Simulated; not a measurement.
# Which axis? Three views of AlN

AlN in the orthorhombic space group Cmme, with a = 5.137 Å, b = 10.447 Å and c = 3.513 Å. This is the relaxed structure, by LDA.

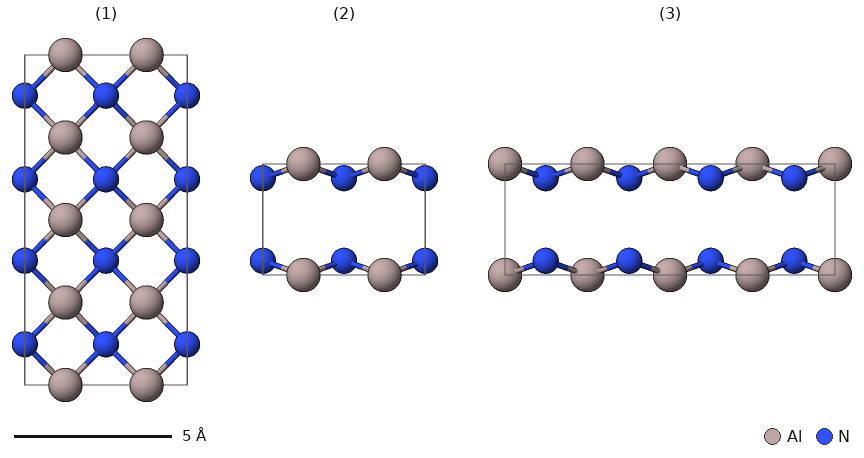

## Questions

1. Panel (1) looks down which axis?
2. Panel (2) looks down which axis?
3. Panel (3) looks down which axis?

## Answers

1. Down c: its outline is spanned by a and b (5.14 by 10.45 Å), which the scale bar confirms.
2. Down b: its outline is spanned by a and c (5.14 by 3.51 Å), which the scale bar confirms.
3. Down a: its outline is spanned by b and c (10.45 by 3.51 Å), which the scale bar confirms.

Atoms that lie behind one another merge in such a view: the 32 balls drawn show at 18 places down a, 10 places down b and 22 places down c.

The structure was constructed for the calculation and doesn't come from an experiment.

Cost of the run (cell relaxation, LDA, AlN, 8 atoms, k-mesh 6×6×8, cutoff 420 eV): 9.3 s of wall time on 4 threads of Arm Neoverse V1, shared host.
